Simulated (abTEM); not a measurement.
# NbAgO₃: tilting the beam through the 110 reflection

NbAgO₃, cubic, space group Pm3̄m (No. 221); a = 3.985 Å. A beam of 300 keV electrons is tilted in steps through the Bragg condition of 110 (1.0 on the axis, a tilt of 3.49 mrad), in a multislice simulation (abTEM) with the atoms at rest. It is also turned 37 mrad off the zone axis [001], so that at the Bragg condition 68 % or more of the intensity stays in the row of reflections through the direct beam and 110.

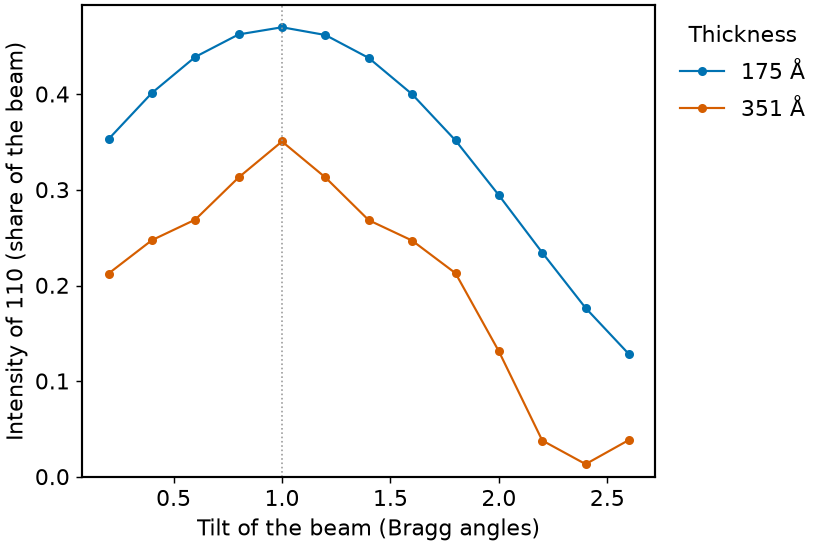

Behind 175 Å the curve is a single broad hump of 47 %. Behind 351 Å the highest value shown is 35 %, at the Bragg condition. The potential includes the change by bonding. With free atoms alone the curve for 351 Å would differ by up to 17 % of its highest value; such differences let electron diffraction measure bonding. The run says nothing on whether this crystal structure is the stable one.

The run (abTEM, rocking curves, NbAgO3) took 17 s on 1 thread of Arm Neoverse V2, shared host.
